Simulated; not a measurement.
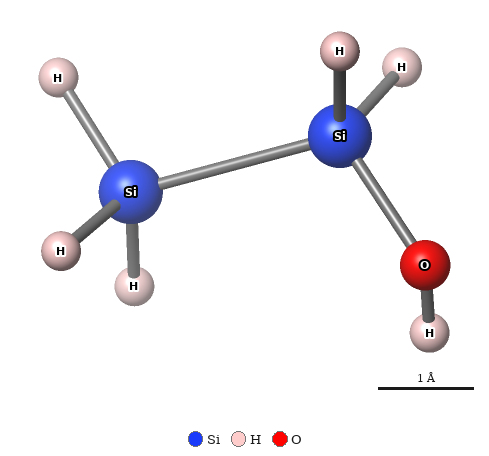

The starting structure (ball-and-stick view, seen at a tilt).

# Molecular dynamics of Si2H6O (part 1 of 4)

The run: molecular dynamics of Si2H6O. Method and program: RKS B3LYP-D4/cc-pVDZ.

It belongs to a series of runs on one base structure; here: dynamics from the start.

### Input file
```yaml
crystal:
  periodic: [false, false, false]
  atoms:
    - { symbol: Si, position_ang: [-0.016336, -0.041116, -0.014846] }
    - { symbol: Si, position_ang: [0.044213, 0.041506, 2.345271] }
    - { symbol: H, position_ang: [-1.324009, -0.229429, 2.897694] }
    - { symbol: H, position_ang: [0.981919, -0.988588, 2.894797] }
    - { symbol: H, position_ang: [0.481281, 1.394913, 2.81776] }
    - { symbol: H, position_ang: [1.352906, 0.098684, -0.592342] }
    - { symbol: H, position_ang: [-0.877064, 1.081367, -0.521801] }
    - { symbol: O, position_ang: [-0.563775, -1.550014, -0.570749] }
    - { symbol: H, position_ang: [-1.427235, -1.823324, -0.232485] }
basis:
  gaussian: { orbitals: cc-pVDZ }
hamiltonian:
  xc: b3lyp
  dispersion: d4
md:
  timestep: 0.5
  n_steps: 100
  ensemble: nve
  temperature: 300.0
  initial_velocities: maxwell_boltzmann
  seed: 497031
  masses: [{ species: H, mass: 2.014 }]
```

Command:
```bash
dft run input.yaml --threads 1 --pin off --max-ram 2048MiB --backend cpu --events-out ev --progress --plain --runs-dir out
```

### Output
```
Engine: dft, aarch64-unknown-linux-gnu
Functional definition: B3LYP
  parameter a0 = 0.2
  parameter ax = 0.72
  parameter ac = 0.81
  exchange = (1 - a0 - ax)*slater_x + ax*b88_x + a0*exact_x
  correlation = (1 - ac)*vwn_rpa_c + ac*lyp_c
866 factors; integrals over basis functions are off by at most 3.6e-4 eV
mean field evaluation 1: about -17897.5789 eV, gradient 4.8e1 eV
mean field evaluation 2: about -17886.1718 eV, gradient 9.0e1 eV
mean field evaluation 4: about -17901.6899 eV, gradient 1.5e0 eV
mean field evaluation 8: about -17901.6977 eV, gradient 4.3e-2 eV
mean field -17901.69774020 eV, -657.8752577457 hartree, gradient 1.9e-5 eV, S^2 0.000000; 0 other end points of the search recorded, 0 dependent functions left out
the calculation of the forces begins
reference -17901.69800699 eV, -657.8752675503 hartree; 21, 21 occupied and 59, 59 virtual orbitals, 866 factors
md step     0: t =     0.00 fs  T =   300.0 K  F+E_penalty+E_count = -17901.95482555 eV  E_kin = 0.271446 eV  conserved = -17901.68337955 eV  (24 SCF iters)
these checks for a lower state are left out or cut short: starts, cluster_reference, orbital_swaps, neighbouring_geometries, increment
866 factors; integrals over basis functions are off by at most 3.6e-4 eV
mean field evaluation 16: about -17901.6912 eV, gradient 8.2e-1 eV
mean field -17901.69258996 eV, -657.8750684781 hartree, gradient 1.3e-5 eV, S^2 0.000000; 0 other end points of the search recorded, 0 dependent functions left out
the calculation of the forces begins
reference -17901.69285620 eV, -657.8750782623 hartree; 21, 21 occupied and 59, 59 virtual orbitals, 866 factors
md step     1: t =     0.50 fs  T =   294.5 K  F+E_penalty+E_count = -17901.94978715 eV  E_kin = 0.266439 eV  conserved = -17901.68334796 eV  (22 SCF iters)
[... from here on the SCF iterations and repeated set-up lines of each step are left out, up to the last step ...]
md step     2: t =     1.00 fs  T =   279.2 K  F+E_penalty+E_count = -17901.93576046 eV  E_kin = 0.252612 eV  conserved = -17901.68314875 eV  (22 SCF iters)
md step     3: t =     1.50 fs  T =   257.8 K  F+E_penalty+E_count = -17901.91604722 eV  E_kin = 0.233228 eV  conserved = -17901.68281893 eV  (22 SCF iters)
md step     4: t =     2.00 fs  T =   235.9 K  F+E_penalty+E_count = -17901.89588842 eV  E_kin = 0.213424 eV  conserved = -17901.68246479 eV  (22 SCF iters)
md step     5: t =     2.50 fs  T =   219.5 K  F+E_penalty+E_count = -17901.88080339 eV  E_kin = 0.198576 eV  conserved = -17901.68222727 eV  (22 SCF iters)
md step     6: t =     3.00 fs  T =   212.5 K  F+E_penalty+E_count = -17901.87446357 eV  E_kin = 0.192256 eV  conserved = -17901.68220763 eV  (20 SCF iters)
md step     7: t =     3.50 fs  T =   215.3 K  F+E_penalty+E_count = -17901.87717809 eV  E_kin = 0.194771 eV  conserved = -17901.68240735 eV  (22 SCF iters)
md step     8: t =     4.00 fs  T =   224.5 K  F+E_penalty+E_count = -17901.88587273 eV  E_kin = 0.203146 eV  conserved = -17901.68272693 eV  (23 SCF iters)
md step     9: t =     4.50 fs  T =   234.9 K  F+E_penalty+E_count = -17901.89556746 eV  E_kin = 0.212539 eV  conserved = -17901.68302873 eV  (23 SCF iters)
md step    10: t =     5.00 fs  T =   241.2 K  F+E_penalty+E_count = -17901.90146123 eV  E_kin = 0.218253 eV  conserved = -17901.68320834 eV  (22 SCF iters)
md step    11: t =     5.50 fs  T =   240.2 K  F+E_penalty+E_count = -17901.90056012 eV  E_kin = 0.217330 eV  conserved = -17901.68323035 eV  (23 SCF iters)
md step    12: t =     6.00 fs  T =   231.2 K  F+E_penalty+E_count = -17901.89228978 eV  E_kin = 0.209170 eV  conserved = -17901.68311931 eV  (22 SCF iters)
md step    13: t =     6.50 fs  T =   215.8 K  F+E_penalty+E_count = -17901.87818248 eV  E_kin = 0.195252 eV  conserved = -17901.68293036 eV  (22 SCF iters)
md step    14: t =     7.00 fs  T =   197.1 K  F+E_penalty+E_count = -17901.86106514 eV  E_kin = 0.178344 eV  conserved = -17901.68272065 eV  (22 SCF iters)
md step    15: t =     7.50 fs  T =   178.6 K  F+E_penalty+E_count = -17901.84416968 eV  E_kin = 0.161635 eV  conserved = -17901.68253505 eV  (22 SCF iters)
md step    16: t =     8.00 fs  T =   163.6 K  F+E_penalty+E_count = -17901.83040691 eV  E_kin = 0.148004 eV  conserved = -17901.68240280 eV  (23 SCF iters)
md step    17: t =     8.50 fs  T =   154.2 K  F+E_penalty+E_count = -17901.82187693 eV  E_kin = 0.139537 eV  conserved = -17901.68233948 eV  (20 SCF iters)
md step    18: t =     9.00 fs  T =   151.7 K  F+E_penalty+E_count = -17901.81959417 eV  E_kin = 0.137243 eV  conserved = -17901.68235110 eV  (20 SCF iters)
md step    19: t =     9.50 fs  T =   155.8 K  F+E_penalty+E_count = -17901.82337600 eV  E_kin = 0.140939 eV  conserved = -17901.68243657 eV  (21 SCF iters)
md step    20: t =    10.00 fs  T =   165.0 K  F+E_penalty+E_count = -17901.83186066 eV  E_kin = 0.149273 eV  conserved = -17901.68258768 eV  (23 SCF iters)
md step    21: t =    10.50 fs  T =   176.7 K  F+E_penalty+E_count = -17901.84265348 eV  E_kin = 0.159867 eV  conserved = -17901.68278683 eV  (24 SCF iters)
md step    22: t =    11.00 fs  T =   187.5 K  F+E_penalty+E_count = -17901.85263398 eV  E_kin = 0.169631 eV  conserved = -17901.68300324 eV  (22 SCF iters)
md step    23: t =    11.50 fs  T =   193.7 K  F+E_penalty+E_count = -17901.85847204 eV  E_kin = 0.175281 eV  conserved = -17901.68319070 eV  (22 SCF iters)
md step    24: t =    12.00 fs  T =   192.4 K  F+E_penalty+E_count = -17901.85737396 eV  E_kin = 0.174083 eV  conserved = -17901.68329124 eV  (22 SCF iters)
md step    25: t =    12.50 fs  T =   182.1 K  F+E_penalty+E_count = -17901.84798248 eV  E_kin = 0.164732 eV  conserved = -17901.68325023 eV  (22 SCF iters)
md step    26: t =    13.00 fs  T =   163.7 K  F+E_penalty+E_count = -17901.83118437 eV  E_kin = 0.148140 eV  conserved = -17901.68304410 eV  (22 SCF iters)
md step    27: t =    13.50 fs  T =   141.1 K  F+E_penalty+E_count = -17901.81040430 eV  E_kin = 0.127694 eV  conserved = -17901.68271050 eV  (23 SCF iters)
md step    28: t =    14.00 fs  T =   120.0 K  F+E_penalty+E_count = -17901.79095587 eV  E_kin = 0.108599 eV  conserved = -17901.68235682 eV  (23 SCF iters)
md step    29: t =    14.50 fs  T =   106.4 K  F+E_penalty+E_count = -17901.77836433 eV  E_kin = 0.096240 eV  conserved = -17901.68212433 eV  (22 SCF iters)
md step    30: t =    15.00 fs  T =   104.0 K  F+E_penalty+E_count = -17901.77622785 eV  E_kin = 0.094113 eV  conserved = -17901.68211507 eV  (20 SCF iters)
md step    31: t =    15.50 fs  T =   113.1 K  F+E_penalty+E_count = -17901.78469475 eV  E_kin = 0.102365 eV  conserved = -17901.68232952 eV  (21 SCF iters)
md step    32: t =    16.00 fs  T =   130.2 K  F+E_penalty+E_count = -17901.80045111 eV  E_kin = 0.117783 eV  conserved = -17901.68266772 eV  (22 SCF iters)
md step    33: t =    16.50 fs  T =   149.4 K  F+E_penalty+E_count = -17901.81821373 eV  E_kin = 0.135223 eV  conserved = -17901.68299043 eV  (23 SCF iters)
md step    34: t =    17.00 fs  T =   165.4 K  F+E_penalty+E_count = -17901.83283880 eV  E_kin = 0.149647 eV  conserved = -17901.68319191 eV  (23 SCF iters)
md step    35: t =    17.50 fs  T =   174.3 K  F+E_penalty+E_count = -17901.84097316 eV  E_kin = 0.157738 eV  conserved = -17901.68323543 eV  (23 SCF iters)
md step    36: t =    18.00 fs  T =   175.2 K  F+E_penalty+E_count = -17901.84168930 eV  E_kin = 0.158545 eV  conserved = -17901.68314426 eV  (22 SCF iters)
md step    37: t =    18.50 fs  T =   169.3 K  F+E_penalty+E_count = -17901.83619446 eV  E_kin = 0.153222 eV  conserved = -17901.68297222 eV  (23 SCF iters)
md step    38: t =    19.00 fs  T =   159.4 K  F+E_penalty+E_count = -17901.82703977 eV  E_kin = 0.144264 eV  conserved = -17901.68277530 eV  (23 SCF iters)
md step    39: t =    19.50 fs  T =   148.8 K  F+E_penalty+E_count = -17901.81724928 eV  E_kin = 0.134652 eV  conserved = -17901.68259755 eV  (22 SCF iters)
md step    40: t =    20.00 fs  T =   140.5 K  F+E_penalty+E_count = -17901.80960729 eV  E_kin = 0.127140 eV  conserved = -17901.68246760 eV  (24 SCF iters)
md step    41: t =    20.50 fs  T =   136.8 K  F+E_penalty+E_count = -17901.80617589 eV  E_kin = 0.123775 eV  conserved = -17901.68240120 eV  (22 SCF iters)
md step    42: t =    21.00 fs  T =   138.8 K  F+E_penalty+E_count = -17901.80801816 eV  E_kin = 0.125613 eV  conserved = -17901.68240500 eV  (22 SCF iters)
md step    43: t =    21.50 fs  T =   146.5 K  F+E_penalty+E_count = -17901.81507655 eV  E_kin = 0.132598 eV  conserved = -17901.68247903 eV  (24 SCF iters)
md step    44: t =    22.00 fs  T =   158.7 K  F+E_penalty+E_count = -17901.82617258 eV  E_kin = 0.143556 eV  conserved = -17901.68261668 eV  (23 SCF iters)
md step    45: t =    22.50 fs  T =   172.8 K  F+E_penalty+E_count = -17901.83912848 eV  E_kin = 0.156326 eV  conserved = -17901.68280212 eV  (23 SCF iters)
md step    46: t =    23.00 fs  T =   185.7 K  F+E_penalty+E_count = -17901.85104576 eV  E_kin = 0.168039 eV  conserved = -17901.68300650 eV  (22 SCF iters)
md step    47: t =    23.50 fs  T =   194.1 K  F+E_penalty+E_count = -17901.85879159 eV  E_kin = 0.175606 eV  conserved = -17901.68318537 eV  (22 SCF iters)
md step    48: t =    24.00 fs  T =   195.0 K  F+E_penalty+E_count = -17901.85971778 eV  E_kin = 0.176436 eV  conserved = -17901.68328228 eV  (22 SCF iters)
md step    49: t =    24.50 fs  T =   187.1 K  F+E_penalty+E_count = -17901.85253977 eV  E_kin = 0.169297 eV  conserved = -17901.68324283 eV  (23 SCF iters)
md step    50: t =    25.00 fs  T =   171.4 K  F+E_penalty+E_count = -17901.83813630 eV  E_kin = 0.155093 eV  conserved = -17901.68304322 eV  (22 SCF iters)
md step    51: t =    25.50 fs  T =   151.6 K  F+E_penalty+E_count = -17901.81984825 eV  E_kin = 0.137129 eV  conserved = -17901.68271967 eV  (22 SCF iters)
md step    52: t =    26.00 fs  T =   133.1 K  F+E_penalty+E_count = -17901.80284847 eV  E_kin = 0.120471 eV  conserved = -17901.68237794 eV  (23 SCF iters)
md step    53: t =    26.50 fs  T =   121.9 K  F+E_penalty+E_count = -17901.79248851 eV  E_kin = 0.110331 eV  conserved = -17901.68215754 eV  (22 SCF iters)
md step    54: t =    27.00 fs  T =   121.6 K  F+E_penalty+E_count = -17901.79218100 eV  E_kin = 0.110021 eV  conserved = -17901.68215990 eV  (20 SCF iters)
md step    55: t =    27.50 fs  T =   132.1 K  F+E_penalty+E_count = -17901.80188815 eV  E_kin = 0.119503 eV  conserved = -17901.68238525 eV  (20 SCF iters)
md step    56: t =    28.00 fs  T =   149.6 K  F+E_penalty+E_count = -17901.81811610 eV  E_kin = 0.135383 eV  conserved = -17901.68273277 eV  (23 SCF iters)
md step    57: t =    28.50 fs  T =   168.4 K  F+E_penalty+E_count = -17901.83542086 eV  E_kin = 0.152359 eV  conserved = -17901.68306196 eV  (22 SCF iters)
md step    58: t =    29.00 fs  T =   182.7 K  F+E_penalty+E_count = -17901.84853851 eV  E_kin = 0.165273 eV  conserved = -17901.68326552 eV  (23 SCF iters)
md step    59: t =    29.50 fs  T =   188.7 K  F+E_penalty+E_count = -17901.85406193 eV  E_kin = 0.170756 eV  conserved = -17901.68330581 eV  (23 SCF iters)
md step    60: t =    30.00 fs  T =   185.5 K  F+E_penalty+E_count = -17901.85109351 eV  E_kin = 0.167887 eV  conserved = -17901.68320610 eV  (23 SCF iters)
md step    61: t =    30.50 fs  T =   174.6 K  F+E_penalty+E_count = -17901.84095754 eV  E_kin = 0.157937 eV  conserved = -17901.68302063 eV  (23 SCF iters)
md step    62: t =    31.00 fs  T =   158.7 K  F+E_penalty+E_count = -17901.82639953 eV  E_kin = 0.143593 eV  conserved = -17901.68280696 eV  (23 SCF iters)
md step    63: t =    31.50 fs  T =   141.6 K  F+E_penalty+E_count = -17901.81069360 eV  E_kin = 0.128083 eV  conserved = -17901.68261081 eV  (22 SCF iters)
md step    64: t =    32.00 fs  T =   126.5 K  F+E_penalty+E_count = -17901.79690455 eV  E_kin = 0.114442 eV  conserved = -17901.68246235 eV  (22 SCF iters)
md step    65: t =    32.50 fs  T =   116.0 K  F+E_penalty+E_count = -17901.78738062 eV  E_kin = 0.105002 eV  conserved = -17901.68237863 eV  (24 SCF iters)
md step    66: t =    33.00 fs  T =   111.7 K  F+E_penalty+E_count = -17901.78345535 eV  E_kin = 0.101088 eV  conserved = -17901.68236733 eV  (22 SCF iters)
md step    67: t =    33.50 fs  T =   113.7 K  F+E_penalty+E_count = -17901.78530961 eV  E_kin = 0.102880 eV  conserved = -17901.68242921 eV  (22 SCF iters)
md step    68: t =    34.00 fs  T =   120.9 K  F+E_penalty+E_count = -17901.79195965 eV  E_kin = 0.109402 eV  conserved = -17901.68255800 eV  (22 SCF iters)
md step    69: t =    34.50 fs  T =   131.1 K  F+E_penalty+E_count = -17901.80137188 eV  E_kin = 0.118634 eV  conserved = -17901.68273810 eV  (23 SCF iters)
md step    70: t =    35.00 fs  T =   141.2 K  F+E_penalty+E_count = -17901.81073819 eV  E_kin = 0.127798 eV  conserved = -17901.68294065 eV  (23 SCF iters)
md step    71: t =    35.50 fs  T =   147.9 K  F+E_penalty+E_count = -17901.81696371 eV  E_kin = 0.133843 eV  conserved = -17901.68312069 eV  (23 SCF iters)
md step    72: t =    36.00 fs  T =   148.3 K  F+E_penalty+E_count = -17901.81739290 eV  E_kin = 0.134172 eV  conserved = -17901.68322096 eV  (22 SCF iters)
md step    73: t =    36.50 fs  T =   140.9 K  F+E_penalty+E_count = -17901.81070145 eV  E_kin = 0.127515 eV  conserved = -17901.68318599 eV  (23 SCF iters)
md step    74: t =    37.00 fs  T =   126.8 K  F+E_penalty+E_count = -17901.79771198 eV  E_kin = 0.114721 eV  conserved = -17901.68299098 eV  (23 SCF iters)
md step    75: t =    37.50 fs  T =   109.4 K  F+E_penalty+E_count = -17901.78170469 eV  E_kin = 0.099032 eV  conserved = -17901.68267239 eV  (22 SCF iters)
md step    76: t =    38.00 fs  T =    94.4 K  F+E_penalty+E_count = -17901.76778251 eV  E_kin = 0.085445 eV  conserved = -17901.68233741 eV  (23 SCF iters)
md step    77: t =    38.50 fs  T =    87.4 K  F+E_penalty+E_count = -17901.76119353 eV  E_kin = 0.079066 eV  conserved = -17901.68212793 eV  (21 SCF iters)
md step    78: t =    39.00 fs  T =    91.8 K  F+E_penalty+E_count = -17901.76518017 eV  E_kin = 0.083034 eV  conserved = -17901.68214590 eV  (22 SCF iters)
md step    79: t =    39.50 fs  T =   107.3 K  F+E_penalty+E_count = -17901.77945695 eV  E_kin = 0.097067 eV  conserved = -17901.68238966 eV  (21 SCF iters)
md step    80: t =    40.00 fs  T =   129.8 K  F+E_penalty+E_count = -17901.80023577 eV  E_kin = 0.117481 eV  conserved = -17901.68275453 eV  (23 SCF iters)
md step    81: t =    40.50 fs  T =   153.3 K  F+E_penalty+E_count = -17901.82179651 eV  E_kin = 0.138701 eV  conserved = -17901.68309583 eV  (22 SCF iters)
md step    82: t =    41.00 fs  T =   171.7 K  F+E_penalty+E_count = -17901.83868365 eV  E_kin = 0.155380 eV  conserved = -17901.68330352 eV  (22 SCF iters)
md step    83: t =    41.50 fs  T =   181.3 K  F+E_penalty+E_count = -17901.84742146 eV  E_kin = 0.164081 eV  conserved = -17901.68334021 eV  (22 SCF iters)
md step    84: t =    42.00 fs  T =   181.2 K  F+E_penalty+E_count = -17901.84716561 eV  E_kin = 0.163935 eV  conserved = -17901.68323102 eV  (23 SCF iters)
md step    85: t =    42.50 fs  T =   172.8 K  F+E_penalty+E_count = -17901.83938858 eV  E_kin = 0.156356 eV  conserved = -17901.68303268 eV  (23 SCF iters)
md step    86: t =    43.00 fs  T =   159.4 K  F+E_penalty+E_count = -17901.82704078 eV  E_kin = 0.144236 eV  conserved = -17901.68280504 eV  (22 SCF iters)
md step    87: t =    43.50 fs  T =   144.8 K  F+E_penalty+E_count = -17901.81361977 eV  E_kin = 0.131024 eV  conserved = -17901.68259591 eV  (24 SCF iters)
md step    88: t =    44.00 fs  T =   132.6 K  F+E_penalty+E_count = -17901.80239736 eV  E_kin = 0.119960 eV  conserved = -17901.68243738 eV  (22 SCF iters)
md step    89: t =    44.50 fs  T =   125.5 K  F+E_penalty+E_count = -17901.79588126 eV  E_kin = 0.113533 eV  conserved = -17901.68234818 eV  (22 SCF iters)
md step    90: t =    45.00 fs  T =   125.1 K  F+E_penalty+E_count = -17901.79549027 eV  E_kin = 0.113153 eV  conserved = -17901.68233729 eV  (21 SCF iters)
md step    91: t =    45.50 fs  T =   131.5 K  F+E_penalty+E_count = -17901.80139653 eV  E_kin = 0.118990 eV  conserved = -17901.68240607 eV  (21 SCF iters)
md step    92: t =    46.00 fs  T =   143.6 K  F+E_penalty+E_count = -17901.81250531 eV  E_kin = 0.129957 eV  conserved = -17901.68254789 eV  (22 SCF iters)
md step    93: t =    46.50 fs  T =   159.0 K  F+E_penalty+E_count = -17901.82657836 eV  E_kin = 0.143833 eV  conserved = -17901.68274534 eV  (22 SCF iters)
md step    94: t =    47.00 fs  T =   174.2 K  F+E_penalty+E_count = -17901.84054051 eV  E_kin = 0.157575 eV  conserved = -17901.68296589 eV  (23 SCF iters)
md step    95: t =    47.50 fs  T =   185.5 K  F+E_penalty+E_count = -17901.85102310 eV  E_kin = 0.167863 eV  conserved = -17901.68316007 eV  (23 SCF iters)
md step    96: t =    48.00 fs  T =   190.0 K  F+E_penalty+E_count = -17901.85516047 eV  E_kin = 0.171894 eV  conserved = -17901.68326612 eV  (23 SCF iters)
md step    97: t =    48.50 fs  T =   186.0 K  F+E_penalty+E_count = -17901.85154523 eV  E_kin = 0.168318 eV  conserved = -17901.68322734 eV  (23 SCF iters)
md step    98: t =    49.00 fs  T =   174.7 K  F+E_penalty+E_count = -17901.84105915 eV  E_kin = 0.158036 eV  conserved = -17901.68302301 eV  (23 SCF iters)
md step    99: t =    49.50 fs  T =   159.6 K  F+E_penalty+E_count = -17901.82711661 eV  E_kin = 0.144418 eV  conserved = -17901.68269911 eV  (22 SCF iters)
these checks for a lower state are left out or cut short: starts, cluster_reference, orbital_swaps, neighbouring_geometries, increment
866 factors; integrals over basis functions are off by at most 4.0e-4 eV
mean field evaluation 608: about -17901.5587 eV, gradient 1.6e-5 eV
mean field -17901.55870994 eV, -657.8701484780 hartree, gradient 1.6e-5 eV, S^2 0.000000; 0 other end points of the search recorded, 0 dependent functions left out
the calculation of the forces begins
reference -17901.55897934 eV, -657.8701583782 hartree; 21, 21 occupied and 59, 59 virtual orbitals, 866 factors
866 factors; integrals over basis functions are off by at most 4.0e-4 eV
mean field -17901.55870994 eV, -657.8701484780 hartree, gradient 1.6e-5 eV, S^2 0.000000; 1 other end points of the search recorded, 0 dependent functions left out
the calculation of the forces begins
reference -17901.55897934 eV, -657.8701583782 hartree; 21, 21 occupied and 59, 59 virtual orbitals, 866 factors
md step   100: t =    50.00 fs  T =   146.5 K  F+E_penalty+E_count = -17901.81488405 eV  E_kin = 0.132511 eV  conserved = -17901.68237312 eV  (25 SCF iters)
```

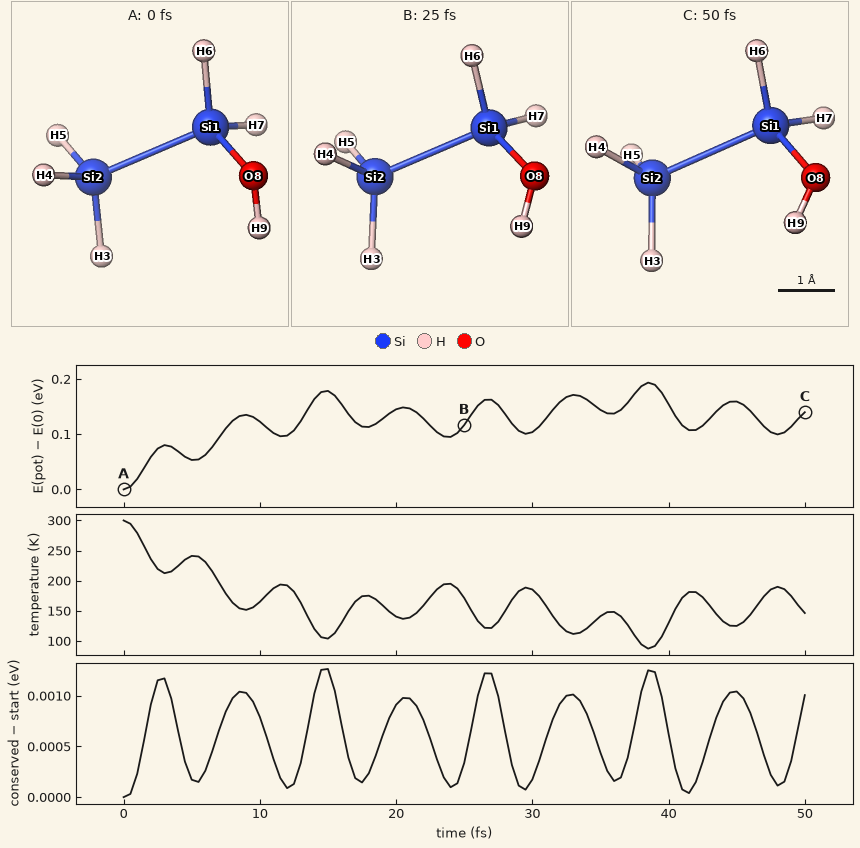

Frames of the molecular dynamics (ball-and-stick, seen at a tilt) above the curves, on which the letters mark them. The trajectory kept here has 101 frames over 50 fs. The temperature starts at 300 K, ranges from 87 to 300 K and averages 146 K over the second half. The potential energy ends 0.140 eV above its first value. The conserved quantity stays within 0.0013 eV. After an unweighted best fit of the last frame on the first, the root-mean-square displacement is 0.27 Å.

Cost: the B3LYP-D4/cc-pVDZ dynamics run behind this (9 atoms in its input) took 4.8 min of wall time on one thread of Arm Neoverse V2, with a peak memory of 0.15 GiB. The host was shared, so the time is rough. The program was a development build.
